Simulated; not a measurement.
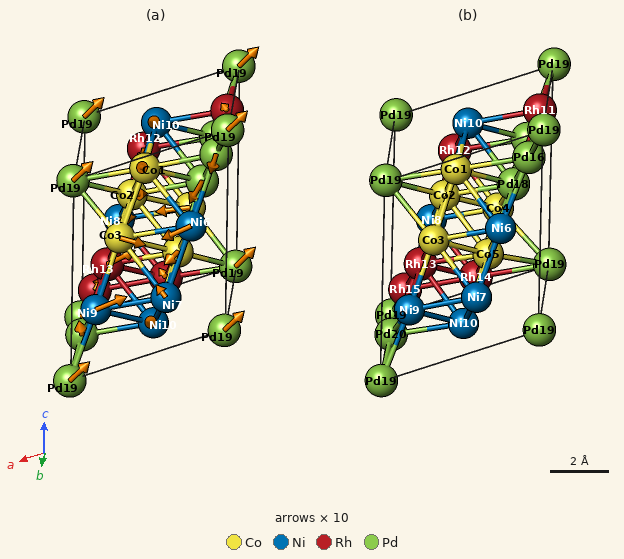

The structure of a crystal of CoNiPdRh (a generated structure, set up in P1) (coarse preliminary run) before (left) and after (right) a relaxation, at one scale. The orange arrows give the displacements (the part carried along by the change of the cell is left out), magnified 10 times.

A ball-and-stick model of the cell of the calculation, seen from a free direction.

Case: elements placed on the fcc lattice at random.

All numbers below come from an electronic-structure code, DFT PBE, scalar-relativistic, plane waves, PAW.

The input:
```yaml
crystal:
  lattice:
    - [-5.566278, 3.710852, 1.855426]
    - [5.566278, 3.710852, -1.855426]
    - [-1.855426, -3.710852, -5.566278]
  atoms:
    - { symbol: Co, position: [0.5490413915, 0.8512552228, 0.8977495289], spin: 3.0 }
    - { symbol: Co, position: [0.6510443653, 0.5535147124, 0.6959726375], spin: 3.0 }
    - { symbol: Co, position: [0.7016592743, 0.9032209939, 0.6043342534], spin: 3.0 }
    - { symbol: Co, position: [0.3006456345, 0.1007223904, 0.3985746367], spin: 3.0 }
    - { symbol: Co, position: [0.3522341914, 0.4522453565, 0.3018017488], spin: 3.0 }
    - { symbol: Ni, position: [0.2495835423, 0.7477076166, 0.4998351064], spin: 2.0 }
    - { symbol: Ni, position: [0.4027609084, 0.8017356082, 0.1991119443], spin: 2.0 }
    - { symbol: Ni, position: [0.7506950634, 0.2488917851, 0.4996552968], spin: 2.0 }
    - { symbol: Ni, position: [0.8472053238, 0.9485063251, 0.2971325035], spin: 2.0 }
    - { symbol: Ni, position: [0.5016693787, 0.499957605, 0.0007838076], spin: 2.0 }
    - { symbol: Rh, position: [0.0532405724, 0.3486895498, 0.899135842] }
    - { symbol: Rh, position: [0.6019422486, 0.1986957613, 0.7997914989] }
    - { symbol: Rh, position: [0.7997857013, 0.6008208974, 0.4006270358] }
    - { symbol: Rh, position: [0.4483211913, 0.1474186369, 0.1007113707] }
    - { symbol: Rh, position: [0.8987582938, 0.3021586656, 0.2002463197] }
    - { symbol: Pd, position: [0.0980421712, 0.6969623015, 0.8034366445] }
    - { symbol: Pd, position: [0.1446594994, 0.0470498884, 0.6954502576] }
    - { symbol: Pd, position: [0.2048242932, 0.4024416194, 0.602458554] }
    - { symbol: Pd, position: [0.0056333271, 0.0013828725, 0.9977515209] }
    - { symbol: Pd, position: [0.9543020166, 0.6545027714, 0.1041584682] }
  symmetry: { detect: false }
basis:
  ecutwfc: 420
kpoints:
  mp_grid: { grid: [3, 3, 2], shift: [0.0, 0.0, 0.5] }
hamiltonian:
  xc: pbe
scf:
  occupations: { method: gaussian, width: 0.1 }
  lower_state_search: "off"
output:
  forces: true
  stress: true
  eigenvalues: true
  populations: true
magnetization:
  spin_polarized: true
relax:
  adjacent_minimum: "off"
  f_tol: 0.04
  max_steps: 50
  cell: { stress_tol: 0.3 }
```

Command:
```bash
dft run input.yaml --threads 4 --pin off --max-ram 9216MiB --backend cpu --events-out ev --progress --plain --runs-dir out
```

**What changed between the two?**

The energy falls by 38.8 meV per atom in 4 accepted moves (5 points after the start). Largest force component: 1.3 eV/Å at the start, 0.011 eV/Å at the end. The pressure goes from 5.46 to 0.02 GPa. The SCF was repeated once at an unchanged geometry on a basis and grid sized afresh for the cell, which shifted the energy by 0.2 meV per atom at most. Ni9 moves most relative to the cell: 0.13 Å along [−3 −1 0]. Largest moves by element: Ni 0.13 Å, Co 0.13 Å, Rh 0.12 Å, Pd 0.11 Å. The volume changes by +2.1 %, with a 6.942 → 7.068 Å (+1.8 %), b 6.942 → 7.012 Å (+1.0 %), c 6.942 → 6.943 Å (0.0 %), α 106.6° → 107.3°, β 106.6° → 106.4°. Among the contacts that change: Co4–Ni9 2.642 → 2.942 Å, Ni6–Rh13 2.628 → 2.912 Å, Co3–Pd17 2.598 → 2.777 Å, Pd17–Pd19 2.591 → 2.764 Å. The space group stays P1 (No. 1). The run took 10 min on 4 threads of Arm Neoverse V1, with other jobs on the host, peak memory 1.9 GiB.

Limits of the set-up: the k-point mesh is coarse for a cell with partly filled bands.
